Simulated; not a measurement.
System: linear Au chain, one Au replaced by Fe.

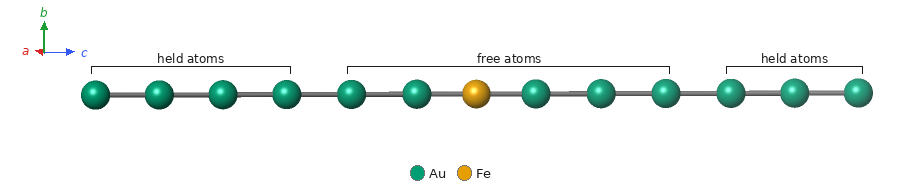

The structure (gold teal, iron orange).

The cell holds 13 atoms: 12 Au and 1 Fe. Cell: a = 7.500 Å, b = 7.500 Å, c = 32.813 Å, α = 90.0°, β = 90.0°, γ = 90.0°. Regions: held atoms, 7 atoms (7 Au); free atoms, 6 atoms (5 Au and 1 Fe). Vacuum lies along a and b. The structure's axis is c.

```xyz
13
Lattice="7.5000 0.0000 0.0000 0.0000 7.5000 0.0000 0.0000 0.0000 32.8128" Properties=species:S:1:pos:R:3
Au    3.7500    3.7500    0.0000
Au    3.7500    3.7500    2.5296
Au    3.7500    3.7500    5.0592
Au    3.7500    3.7500    7.5888
Au    3.7500    3.7500   10.1623
Au    3.7500    3.7500   12.7542
Fe    3.7500    3.7500   15.1174
Au    3.7500    3.7500   17.4804
Au    3.7500    3.7500   20.0718
Au    3.7500    3.7500   22.6434
Au    3.7500    3.7500   25.2240
Au    3.7500    3.7500   27.7536
Au    3.7500    3.7500   30.2832
```

Method: DFT PBEsol, plane waves, PAW; transmission of a junction in a chain. Settings: cutoff 420 eV, 1×1×4 k-mesh, Fermi-Dirac occupations, smearing width 0.05 eV, collinear spin, defect one Au replaced by Fe, PAW set soft 2, starting moments on Au and Fe, summing to 3.76 μB. The run is spin-polarised. Spin-orbit coupling is left out.

Question: Give the transmission against energy at this level of theory.

Each channel passes at most one electron wave, so a value between whole numbers means that at least one channel is partly reflected. At the Fermi level the transmission is 0.886 (spin up) and 0.812 (spin down).

Table of transmission by energy, zero at the Fermi level:

| energy (eV) | spin up | spin down |
| --- | --- | --- |
| -2.000 | 1.55 | 0.470 |
| -1.790 | 1.89 | 0.386 |
| -1.755 | 1.90 | 0.368 |
| -1.615 | 1.31 | 0.267 |
| -1.405 | 1.43 | 0.152 |
| -1.300 | 0.611 | 1.07 |
| -1.195 | 0.444 | 0.622 |
| -0.985 | 0.703 | 0.553 |
| -0.810 | 0.971 | 0.774 |
| -0.740 | 0.990 | 0.835 |
| -0.600 | 0.969 | 0.863 |
| -0.390 | 0.930 | 0.848 |
| -0.215 | 0.931 | 0.905 |
| -0.005 | 0.886 | 0.811 |
| 0.205 | 0.887 | 0.878 |
| 0.415 | 0.892 | 0.999 |
| 0.590 | 0.896 | 0.431 |
| 0.800 | 0.900 | 0.700 |
| 1.010 | 0.901 | 0.754 |
| 1.185 | 0.902 | 0.774 |
| 1.395 | 0.901 | 0.789 |
| 1.605 | 0.901 | 0.798 |
| 1.815 | 0.900 | 0.805 |

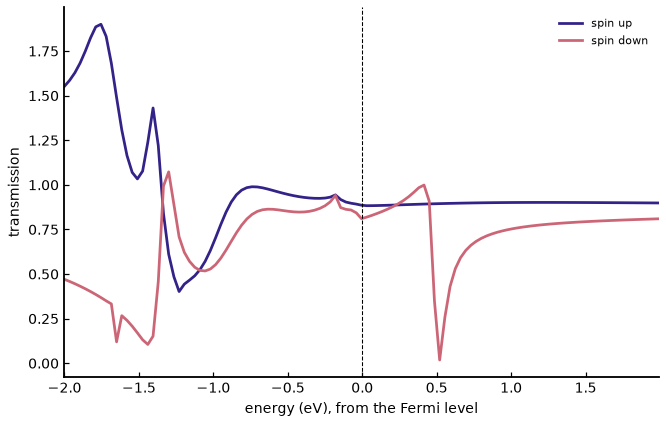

Transmission, plotted against energy.

Cost of the run (SCF, transmission and DOS, PBEsol, spin-polarised, FeAu12, 13 atoms, k-mesh 1×1×4, cutoff 420 eV): 7 min of wall time on 4 threads of Arm Neoverse V2, shared host.

[Logs are printed without paths, hosts, clocks, repeated set-up lines and the standing remarks that a program may print on its own settings, such as how far it seeks lower states.]

[Hosts, paths, dates, database ids (printed as entryN), source tags and the programs' standing remarks are cut or masked in the printed files.]
